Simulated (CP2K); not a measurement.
# BLYP-D3(BJ)/DZVP-MOLOPT-SR-GTH (core potential) run of AuF (SMILES [F][Au])

Aim: the vertical singlet–triplet gap of AuF at BLYP-D3(BJ)/DZVP-MOLOPT-SR-GTH (core potential), from 2 runs. 

Program for the calculation: CP2K 2026.2.

4 further runs of the same task are left out: 2 that didn't finish, 2 set aside as unsound or not needed.

## 1. The structure to begin with

AuF: 2 atoms, total charge 0, spin state singlet. SMILES: `[F][Au]`. Geometry: relaxed at PBE0-D4/def2-TZVP.

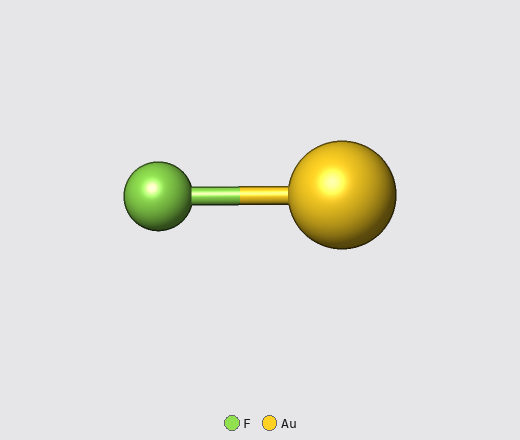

The structure, seen from a chosen angle (fluorine green, gold amber).

## 2. The energy at BLYP-D3(BJ)/DZVP-MOLOPT-SR-GTH (core potential)

molecule.xyz reads:

```xyz
2

F      0.839700    -0.327100     0.415300
Au    -0.810300     0.267000    -0.411300
```

job.inp reads:

```
&GLOBAL
 PROJECT job
 RUN_TYPE ENERGY
 PRINT_LEVEL MEDIUM
&END
&FORCE_EVAL
 METHOD QUICKSTEP
 &DFT
  BASIS_SET_FILE_NAME BASIS_MOLOPT
  POTENTIAL_FILE_NAME GTH_POTENTIALS
  CHARGE 0
  MULTIPLICITY 1
  # Quickstep
  &QS
   METHOD GPW
   EPS_DEFAULT 1.0E-10
  &END
  &MGRID
   CUTOFF 400
   REL_CUTOFF 50
   NGRIDS 4
  &END
  &POISSON
   PERIODIC NONE
   POISSON_SOLVER MULTIPOLE
  &END
  # SCF settings
  &SCF
   SCF_GUESS ATOMIC
   EPS_SCF 1.0E-06
   MAX_SCF 50
   &OT ON
    MINIMIZER DIIS
    PRECONDITIONER FULL_ALL
   &END
   &OUTER_SCF
    EPS_SCF 1.0E-06
    MAX_SCF 8
   &END
  &END
  # exchange and correlation
  &XC
   &XC_FUNCTIONAL BLYP
   &END
   &VDW_POTENTIAL
    POTENTIAL_TYPE PAIR_POTENTIAL
    &PAIR_POTENTIAL
     TYPE DFTD3(BJ)
     PARAMETER_FILE_NAME dftd3.dat
     REFERENCE_FUNCTIONAL BLYP
     R_CUTOFF 15
    &END
   &END
  &END
  # extra output
  &PRINT
   &MOMENTS
    PERIODIC F
    REFERENCE COM
    MAX_MOMENT 1
   &END
   &MO_CUBES
    NLUMO 3
    NHOMO -1
    WRITE_CUBE F
   &END
   &HIRSHFELD OFF
   &END
  &END
 &END
 &SUBSYS
  &CELL
   ABC [angstrom] 8.7 7.6 7.8
   PERIODIC NONE
  &END
  &TOPOLOGY
   COORD_FILE_NAME molecule.xyz
   COORD_FILE_FORMAT XYZ
   &CENTER_COORDINATES
   &END
  &END
  &KIND F
   BASIS_SET DZVP-MOLOPT-SR-GTH-q7
   POTENTIAL GTH-BLYP-q7
  &END
  &KIND Au
   BASIS_SET DZVP-MOLOPT-SR-GTH-q11
   POTENTIAL GTH-BLYP-q11
  &END
 &END
&END
```

On the command line:

```
OMP_NUM_THREADS=1 cp2k.psmp -i job.inp -o job.out
```

The program printed:

```text
CP2K| version string:                                       CP2K version 2026.2
[...]
 GLOBAL| Method name                                                        CP2K
[...]
 GLOBAL| Run type                                                         ENERGY
[...]
 DFT| Spin restricted Kohn-Sham (RKS) calculation                            RKS
 DFT| Multiplicity                                                             1
[...]
 DFT| Charge                                                                   0
[...]
 FUNCTIONAL| BECKE88:
 FUNCTIONAL| LYP:
[...]
 QS| Method:                                                                 GPW
[...]
 QS| Density cutoff [a.u.]:                                                200.0
[...]
 QS| Relative density cutoff [a.u.]:                                        25.0
[...]
                             - Atoms:                                          2
[...]
                             - Spherical basis functions:                     38
[...]
 Number of electrons:                                                         18
[...]
     1 OT DIIS     0.15E+00    0.4     0.20140727       -56.7958113703 -5.68E+01
[...]
    30 OT DIIS     0.15E+00    0.4     0.00000087       -57.2252040861 -2.08E-11
  *** SCF run converged in    30 steps ***
[...]
  Overlap energy of the core charge distribution:               0.00000011101916
  Self energy of the core charge distribution:               -122.49342351588602
  Core Hamiltonian energy:                                     36.70160224629803
  Hartree energy:                                              38.32136849882044
  Exchange-correlation energy:                                 -9.75355043762083
  Dispersion energy:                                           -0.00120098872673
  Total energy:                                               -57.22520408609595
[...]
                     Mulliken Population Analysis
 #  Atom  Element  Kind  Atomic population                           Net charge
       1     F        1          7.410992                             -0.410992
       2     Au       2         10.589008                              0.410992
 # Total charge                             18.000000                  0.000000
[...]
  Dipole moment [Debye]
    X= -0.3077356E+01 Y=  0.1121398E+01 Z= -0.1540700E+01  Total=      3.6195871
[...]
 HOMO - LUMO gap [eV] :    1.800026
 ENERGY| Total FORCE_EVAL ( QS ) energy [hartree]            -57.225204086095950
[...]
```

Wall time 14 s (1 thread of Arm Neoverse V1, shared host); peak memory 0.5 GiB.

## 3. The triplet

qs.inp reads:

```
&FORCE_EVAL
 METHOD Quickstep
 &DFT
  BASIS_SET_FILE_NAME BASIS_MOLOPT
  POTENTIAL_FILE_NAME GTH_POTENTIALS
  CHARGE 0
  MULTIPLICITY 3
  UKS T
  &QS
   METHOD GPW
   EPS_DEFAULT 1.0E-10
  &END
  &MGRID
   CUTOFF 400
   REL_CUTOFF 50
   NGRIDS 4
  &END
  &POISSON
   PERIODIC NONE
   POISSON_SOLVER MULTIPOLE
  &END
  &SCF
   SCF_GUESS ATOMIC
   EPS_SCF 1.0E-06
   MAX_SCF 50
   &OT ON
    MINIMIZER DIIS
    PRECONDITIONER FULL_ALL
   &END
   &OUTER_SCF
    EPS_SCF 1.0E-06
    MAX_SCF 5
   &END
  &END
  &XC
   &XC_FUNCTIONAL BLYP
   &END
   &VDW_POTENTIAL
    POTENTIAL_TYPE PAIR_POTENTIAL
    &PAIR_POTENTIAL
     TYPE DFTD3(BJ)
     PARAMETER_FILE_NAME dftd3.dat
     REFERENCE_FUNCTIONAL BLYP
     R_CUTOFF 15
    &END
   &END
  &END
  &PRINT
   &MOMENTS
    PERIODIC F
    REFERENCE COM
    MAX_MOMENT 1
   &END
   &MO_CUBES
    NLUMO 5
    NHOMO -1
    WRITE_CUBE F
   &END
   &HIRSHFELD OFF
   &END
  &END
 &END
 &SUBSYS
  &CELL
   ABC [angstrom] 8.7 7.6 7.8
   PERIODIC NONE
  &END
  &COORD
   SCALED T
   F    0.59482759   0.46091447   0.55298718
   Au   0.40517241   0.53908553   0.44701282
  &END
  &KIND F
   BASIS_SET DZVP-MOLOPT-SR-GTH-q7
   POTENTIAL GTH-BLYP-q7
  &END
  &KIND Au
   BASIS_SET DZVP-MOLOPT-SR-GTH-q11
   POTENTIAL GTH-BLYP-q11
  &END
 &END
&END

&GLOBAL
 PROJECT qs
 RUN_TYPE ENERGY
 PRINT_LEVEL MEDIUM
&END
```

On the command line:

```
OMP_NUM_THREADS=1 cp2k.psmp qs.inp > qs.out
```

The program printed:

```text
CP2K| version string:                                       CP2K version 2026.2
[...]
 GLOBAL| Method name                                                        CP2K
[...]
 GLOBAL| Run type                                                         ENERGY
[...]
 DFT| Spin unrestricted (spin-polarized) Kohn-Sham calculation               UKS
 DFT| Multiplicity                                                             3
[...]
 DFT| Charge                                                                   0
[...]
 FUNCTIONAL| BECKE88:
 FUNCTIONAL| LYP:
[...]
 QS| Method:                                                                 GPW
[...]
 QS| Density cutoff [a.u.]:                                                200.0
[...]
 QS| Relative density cutoff [a.u.]:                                        25.0
[...]
                             - Atoms:                                          2
[...]
                             - Spherical basis functions:                     38
[...]
 Number of electrons:                                                         10
[...]
     1 OT DIIS     0.15E+00    0.8     0.04866926       -56.9387855806 -5.69E+01
[...]
    34 OT DIIS     0.15E+00    0.9     0.00000014       -57.1659805739 -2.15E-10
  *** SCF run converged in    34 steps ***
[...]
  Overlap energy of the core charge distribution:               0.00000011101900
  Self energy of the core charge distribution:               -122.49342351588602
  Core Hamiltonian energy:                                     36.40710599439322
  Hartree energy:                                              38.61407770712092
  Exchange-correlation energy:                                 -9.69253988181514
  Dispersion energy:                                           -0.00120098872456
  Total energy:                                               -57.16598057389258
[...]
                     Mulliken Population Analysis
 #  Atom  Element  Kind  Atomic population (alpha,beta) Net charge  Spin moment
       1     F        1         3.883750     3.480763    -0.364513     0.402988
       2     Au       2         6.116250     4.519238     0.364513     1.597012
 # Total charge and spin       10.000000     8.000000    -0.000000     2.000000
[...]
  Dipole moment [Debye]
    X= -0.1271649E+01 Y=  0.4540913E+00 Z= -0.7284784E+00  Total=      1.5342652
[...]
 HOMO - LUMO gap [eV] :    0.610238
 ENERGY| Total FORCE_EVAL ( QS ) energy [hartree]            -57.165980573892583
[...]
```

It took 2 min on 1 thread of Arm Neoverse V1, shared host; peak memory 0.62 GiB.

## 4. What came out

Level: BLYP-D3(BJ)/DZVP-MOLOPT-SR-GTH (core potential).

| quantity | value |
| --- | --- |
| singlet: total energy | -57.22520 Eh |
| singlet: dipole moment | 3.62 D |
| singlet: HOMO energy | -6.89 eV |
| singlet: LUMO energy | -5.09 eV |
| singlet: HOMO–LUMO gap | 1.80 eV |
| singlet: dispersion energy | -3.15 kJ/mol |
| triplet: total energy | -57.16598 Eh |
| triplet: dipole moment | 1.53 D |
| triplet: HOMO energy (highest over α and β) | -5.67 eV |
| triplet: dispersion energy | -3.15 kJ/mol |
| triplet: ⟨S²⟩ | 2.002 |
| vertical energy of the triplet above the singlet | 1.612 eV |

What this shows: At this shape the triplet lies 1.61 eV (155 kJ/mol) above the singlet.
